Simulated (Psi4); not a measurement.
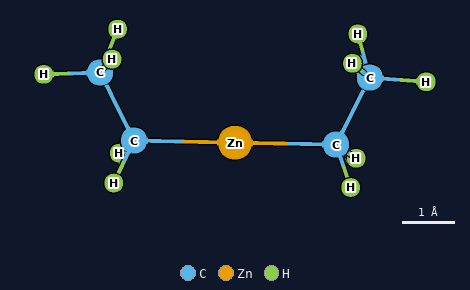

The structure (ball-and-stick view, seen at a tilt). Sticks mark near contacts. Bond lengths as drawn: C–C 1.53 Å, C–H 1.09 to 1.10 Å and C–Zn 1.96 Å.

# Run report: C₄H₁₀Zn, single-point calculation

The run: single-point calculation of C₄H₁₀Zn. Method and program: wB97X-D/def2-SVP, RKS (Psi4 1.11).

The geometry comes from this level: PBE0-D4/def2-TZVP.

**Output**
```
h
    h
    h

    -----------------------------------------------------------------------

    Memory:     1.5 GiB
    Threads:    1
                ecpint, einsums, f̶o̶r̶t̶e̶, gauxc, gcp, g̶d̶m̶a̶, geometric, g̶p̶u̶_̶d̶f̶c̶c̶,
                i̶n̶t̶e̶g̶r̶a̶t̶o̶r̶x̶x̶, i̶p̶i̶, libefp, m̶d̶i̶, m̶p̶2̶d̶, m̶r̶c̶c̶, ooo,
                o̶p̶e̶n̶f̶e̶r̶m̶i̶o̶n̶p̶s̶i̶4̶, pcmsolver, p̶s̶i̶4̶f̶o̶c̶k̶c̶i̶, p̶s̶i̶x̶a̶s̶,
                p̶y̶e̶i̶n̶s̶u̶m̶s̶, r̶e̶s̶p̶, s̶i̶m̶i̶n̶t̶, s̶n̶s̶m̶p̶2̶,
                v̶2̶r̶d̶m̶_̶c̶a̶s̶s̶c̶f̶

   => Loading Basis Set <=

    Name: DEF2-SVP
    Role: ORBITAL
    Keyword: BASIS

   => WB97X-D: Empirical Dispersion <=

    Chai and Head-Gordon Dispersion Correction

        s6 =       1.000000

         ---------------------------------------------------------
                                   SCF
                              RKS Reference
                        1 Threads,   1525 MiB Core
         ---------------------------------------------------------

  ==> Geometry <==

    Molecular point group: c1
    Full point group: C1

    Geometry (in Angstrom), charge = 0, multiplicity = 1:

       Center              X                  Y                   Z               Mass
    ------------   -----------------  -----------------  -----------------  -----------------
         C           -0.044147526655     2.237418070943     1.703435451693    12.000000000000
         C            0.759582473345     0.943348070943     1.575135451693    12.000000000000
         ZN           0.241892473345    -0.222661929057     0.089955451693    63.929142010000
         C           -0.279037526655    -1.385571929057    -1.396504548307    12.000000000000
         C           -1.436757526655    -0.874381929057    -2.254064548307    12.000000000000
         H           -1.109957526655     2.043768070943     1.853945451693     1.007825032230
         H            0.290862473345     2.846948070943     2.550095451693     1.007825032230
         H            0.040632473345     2.861958070943     0.809645451693     1.007825032230
         H            0.682352473345     0.362388070943     2.501585451693     1.007825032230
         H            1.825382473345     1.175108070943     1.464785451693     1.007825032230
         H           -0.527207526655    -2.369851929057    -0.982494548307     1.007825032230
         H            0.606152473345    -1.547801929057    -2.022554548307     1.007825032230
         H           -1.209027526655     0.090678070943    -2.715484548307     1.007825032230
         H           -1.681837526655    -1.565901929057    -3.067914548307     1.007825032230
         H           -2.350147526655    -0.737181929057    -1.668414548307     1.007825032230

  Running in c1 symmetry.

  Rotational constants: A =      0.28829  B =      0.05068  C =      0.04451 [cm^-1]
  Rotational constants: A =   8642.79791  B =   1519.33950  C =   1334.31126 [MHz]
  Nuclear repulsion =  319.733305634283397

  Charge       = 0
  Multiplicity = 1
  Electrons    = 64
  Nalpha       = 32
  Nbeta        = 32

  ==> Algorithm <==

  SCF Algorithm Type is DF.
  DIIS enabled.
  MOM disabled.
  Fractional occupation disabled.
  Guess Type is SAD.
  Energy threshold   = 1.00e-06
  Density threshold  = 1.00e-06
  Integral threshold = 1.00e-12

  ==> Primary Basis <==

  Basis Set: DEF2-SVP
    Blend: DEF2-SVP
    Number of shells: 65
    Number of basis functions: 137
    Number of Cartesian functions: 146
    Spherical Harmonics?: true
    Max angular momentum: 3

  ==> DFT Potential <==

   => LibXC <=

    Version 7.1.2

   => Composite Functional: WB97X-D <=

    wB97X-D Hyb-GGA Exchange-Correlation Functional

    Deriv               =              1
    GGA                 =           TRUE
    Meta                =          FALSE

    Exchange Hybrid     =           TRUE
    MP2 Hybrid          =          FALSE

   => Exchange-Correlation Functionals <=

    1.0000   wB97X-D range-separated functional

   => Exact (HF) Exchange <=

    0.7780            HF,LR [omega = 0.2000]
    0.2220               HF

   => LibXC Density Thresholds  <==

    XC_HYB_GGA_XC_WB97X_D:  1.00E-14

   => Molecular Quadrature <=

    Radial Scheme          =       TREUTLER
    Pruning Scheme         =           NONE
    Nuclear Scheme         =       TREUTLER

    Blocking Scheme        =         OCTREE
    BS radius alpha        =              1
    Pruning alpha          =              1
    Radial Points          =             75
    Spherical Points       =            302
    Total Points           =         321784
    Total Blocks           =           2413
    Max Points             =            256
    Max Functions          =            131
    Weights Tolerance      =       1.00E-15

   => Loading Basis Set <=

    Name: (DEF2-SVP AUX)
    Role: JKFIT
    Keyword: DF_BASIS_SCF

  ==> Integral Setup <==

  DFHelper Memory: AOs need 0.292 GiB; user supplied 0.356 GiB.
  SCF_SUBTYPE=INCORE selected. In-core MEM_DF algorithm will be used.
  Using in-core AOs.

  ==> MemDFJK: Density-Fitted J/K Matrices <==

    J tasked:                   Yes
    K tasked:                   Yes
    wK tasked:                  Yes
    Omega:                2.000E-01
    Memory [MiB]:               364
    Algorithm:                 Core
    Schwarz Cutoff:           1E-12
    Mask sparsity (%):       9.6222
    Fitting Condition:        1E-10

   => Auxiliary Basis Set <=

  Basis Set: (DEF2-SVP AUX)
    Blend: DEF2-UNIVERSAL-JKFIT
    Number of shells: 218
    Number of basis functions: 744
    Number of Cartesian functions: 933
    Spherical Harmonics?: true
    Max angular momentum: 6

  Cached 100.0% of DFT collocation blocks in 0.762 [GiB].

  Minimum eigenvalue in the overlap matrix is 3.8780073878E-03.
  Reciprocal condition number of the overlap matrix is 6.4456798792E-04.
    Using symmetric orthogonalization.

  ==> Pre-Iterations <==

  SCF Guess: Superposition of Atomic Densities via on-the-fly atomic UHF (no occupation information).

   -------------------------
    Irrep   Nso     Nmo
   -------------------------
     A        137     137
   -------------------------
    Total     137     137
   -------------------------

  ==> Iterations <==

                           Total Energy        Delta E     RMS |[F,P]|

   @DF-RKS iter SAD: -1933.53622043970586   -1.93354e+03   0.00000e+00
   @DF-RKS iter   1: -1935.51519193470335   -1.97897e+00   1.68198e-02 DIIS/ADIIS
   @DF-RKS iter   2: -1890.42193720644286    4.50933e+01   4.19252e-02 DIIS/ADIIS
   @DF-RKS iter   3: -1937.24330243016107   -4.68214e+01   4.24356e-03 DIIS/ADIIS
   @DF-RKS iter   4: -1937.38052963028940   -1.37227e-01   3.51908e-03 DIIS/ADIIS
   @DF-RKS iter   5: -1937.45981373678273   -7.92841e-02   9.89891e-04 DIIS/ADIIS
   @DF-RKS iter   6: -1937.46471958825123   -4.90585e-03   1.53603e-04 DIIS/ADIIS
   @DF-RKS iter   7: -1937.46488756228928   -1.67974e-04   5.84917e-05 DIIS
   @DF-RKS iter   8: -1937.46490826457148   -2.07023e-05   1.11241e-05 DIIS
   @DF-RKS iter   9: -1937.46490955227796   -1.28771e-06   2.75294e-06 DIIS
   @DF-RKS iter  10: -1937.46490963067231   -7.83944e-08   7.57681e-07 DIIS
  Energy and wave function converged.

  ==> Post-Iterations <==

   Electrons on quadrature grid:
      Ntotal   =   64.0000039866 ; deviation = 3.987e-06

    Orbital Energies [Eh]
    ---------------------

    Doubly Occupied:

       1A   -347.509999     2A    -42.384161     3A    -37.355851
       4A    -37.355594     5A    -37.354172     6A    -10.281039
       7A    -10.281037     8A    -10.266409     9A    -10.266364
      10A     -4.923104    11A     -3.309181    12A     -3.308615
      13A     -3.303821    14A     -0.827736    15A     -0.824485
      16A     -0.687806    17A     -0.678129    18A     -0.577919
      19A     -0.574897    20A     -0.574063    21A     -0.573783
      22A     -0.573447    23A     -0.510871    24A     -0.502628
      25A     -0.489789    26A     -0.484466    27A     -0.440951
      28A     -0.432987    29A     -0.413840    30A     -0.408626
      31A     -0.365950    32A     -0.302687

    Virtual:

      33A      0.077786    34A      0.107701    35A      0.124094
      36A      0.162469    37A      0.201851    38A      0.204872
      39A      0.206393    40A      0.210093    41A      0.215771
      42A      0.233138    43A      0.239281    44A      0.249445
      45A      0.252944    46A      0.269785    47A      0.322468
      48A      0.337651    49A      0.480520    50A      0.508470
      51A      0.526206    52A      0.527799    53A      0.563050
      54A      0.563510    55A      0.618257    56A      0.632161
      57A      0.662201    58A      0.671830    59A      0.732132
      60A      0.745701    61A      0.749727    62A      0.757979
      63A      0.774333    64A      0.787484    65A      0.787627
      66A      0.788231    67A      0.795027    68A      0.795670
      69A      0.803177    70A      0.806662    71A      0.824746
      72A      0.912240    73A      0.933360    74A      1.044712
      75A      1.110427    76A      1.193664    77A      1.206771
      78A      1.244089    79A      1.285105    80A      1.422588
      81A      1.434496    82A      1.452078    83A      1.465911
      84A      1.469702    85A      1.503892    86A      1.562365
      87A      1.605266    88A      1.644341    89A      1.644496
      90A      1.780403    91A      1.830639    92A      1.835357
      93A      1.855094    94A      1.860777    95A      1.870899
      96A      1.902004    97A      1.902422    98A      1.910216
      99A      1.944014   100A      1.944275   101A      1.946328
     102A      1.990027   103A      2.000851   104A      2.045525
     105A      2.066211   106A      2.107842   107A      2.173796
     108A      2.238515   109A      2.316301   110A      2.329709
     111A      2.360108   112A      2.380638   113A      2.485859
     114A      2.502049   115A      2.546997   116A      2.553638
     117A      2.619558   118A      2.626738   119A      2.662470
     120A      2.683192   121A      2.810022   122A      2.860902
     123A      2.957525   124A      2.972211   125A      3.049724
     126A      3.051496   127A      3.075900   128A      3.080597
     129A      3.136925   130A      3.146116   131A      6.631006
     132A      6.631045   133A      6.636115   134A      6.636667
     135A      6.642994   136A      6.643897   137A      6.654884

    Final Occupation by Irrep:
              A
    DOCC [    32 ]
    NA   [    32 ]
    NB   [    32 ]

  @DF-RKS Final Energy: -1937.46490963067231

   => Energetics <=

    Nuclear Repulsion Energy =            319.7333056342833970
    One-Electron Energy =               -3330.0037820437155460
    Two-Electron Energy =                1143.1123905275903780
    DFT Exchange-Correlation Energy =     -70.3005728506529550
    Empirical Dispersion Energy =          -0.0062508981773822
    VV10 Nonlocal Energy =                  0.0000000000000000
    Total Energy =                      -1937.4649096306723095

Computation Completed

Properties will be evaluated at   0.000000,   0.000000,   0.000000 [a0]

Properties computed using the SCF density matrix

 Multipole Moments:

 ------------------------------------------------------------------------------------
     Multipole            Electronic (a.u.)      Nuclear  (a.u.)        Total (a.u.)
 ------------------------------------------------------------------------------------

 L = 1.  Multiply by 2.5417464519 to convert [e a0] to [Debye]
 Dipole X            :          4.1793199           -4.1161669            0.0631531
 Dipole Y            :         -3.8472216            3.7891400           -0.0580816
 Dipole Z            :          1.5543647           -1.5309259            0.0234388
 Magnitude           :                                                    0.0889447

 ------------------------------------------------------------------------------------

	total time  =         24 seconds =       0.40 minutes
```

**Standard output**
```
wb97x-d energy: -1937.4649096307 Eh
CURRENT ENERGY                                  -1937.4649096307
CURRENT REFERENCE ENERGY                        -1937.4649096307
DD SOLVATION ENERGY                                 0.0000000000
DFT FUNCTIONAL TOTAL ENERGY                     -1937.4586587325
DFT TOTAL ENERGY                                -1937.4649096307
DFT VV10 ENERGY                                     0.0000000000
DFT XC ENERGY                                     -70.3005728507
DISPERSION CORRECTION ENERGY                       -0.0062508982
GRID ELECTRONS ALPHA                               32.0000019933
GRID ELECTRONS BETA                                32.0000019933
GRID ELECTRONS TOTAL                               64.0000039866
NUCLEAR REPULSION ENERGY                          319.7333056343
ONE-ELECTRON ENERGY                             -3330.0037820437
PCM POLARIZATION ENERGY                             0.0000000000
PE ENERGY                                           0.0000000000
SCF ITERATION ENERGY                            -1937.4649096307
SCF ITERATIONS                                     10.0000000000
SCF TOTAL ENERGY                                -1937.4649096307
TWO-ELECTRON ENERGY                              1143.1123905276
WB97X-D DISPERSION CORRECTION ENERGY               -0.0062508982
XC GRID RADIAL POINTS                              75.0000000000
XC GRID SPHERICAL POINTS                          302.0000000000
XC GRID TOTAL POINTS                           321784.0000000000
```

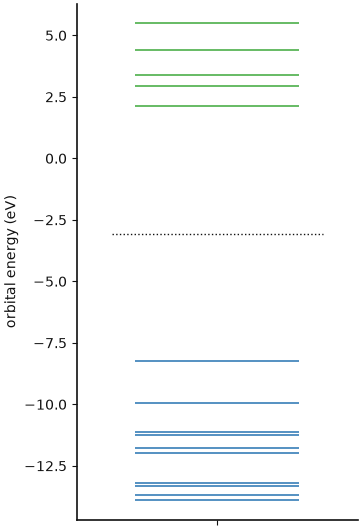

Orbital energies near the frontier; the dotted line parts filled from empty levels, and levels within 0.02 eV of each other stand side by side. Highest filled −8.24 eV, lowest empty 2.12 eV, 10.36 eV apart.

This output came from the following input.

**The input (job.py)**
```python
import psi4

psi4.set_memory('1600 MB')
psi4.set_num_threads(1)
psi4.set_output_file('run.log', False)

with open('c4h10zn.xyz') as f:
    atoms = ''.join(f.readlines()[2:])
geom = psi4.geometry('0 1\n' + atoms + 'symmetry c1')

options = {'basis': 'def2-SVP', 'reference': 'rks'}
psi4.set_options(options)

e_tot = psi4.energy('wb97x-d', molecule=geom)
print(f'wb97x-d energy: {e_tot:.10f} Eh')
for k, v in sorted(psi4.core.scalar_variables().items()):
    print(f'{k:45s} {v:18.10f}')
```

**File c4h10zn.xyz**
```
15
C4H10Zn
C      0.235270     1.980200     1.807360
C      1.039000     0.686130     1.679060
Zn     0.521310    -0.479880     0.193880
C      0.000380    -1.642790    -1.292580
C     -1.157340    -1.131600    -2.150140
H     -0.830540     1.786550     1.957870
H      0.570280     2.589730     2.654020
H      0.320050     2.604740     0.913570
H      0.961770     0.105170     2.605510
H      2.104800     0.917890     1.568710
H     -0.247790    -2.627070    -0.878570
H      0.885570    -1.805020    -1.918630
H     -0.929610    -0.166540    -2.611560
H     -1.402420    -1.823120    -2.963990
H     -2.070730    -0.994400    -1.564490
```

Launched with:
```bash
python job.py
```

**Key numbers**

- outcome: converged
- total energy: −1937.464910 hartree
- dispersion energy: −0.006251 hartree
- basis functions: 137
- HOMO: −8.24 eV
- LUMO: 2.12 eV
- dipole moment: 0.23 D
- hardware: 1 thread of AMD EPYC (Zen 3), 128 GiB of memory available, shared host
- wall time: 26 s
- peak memory: 1.3 GiB
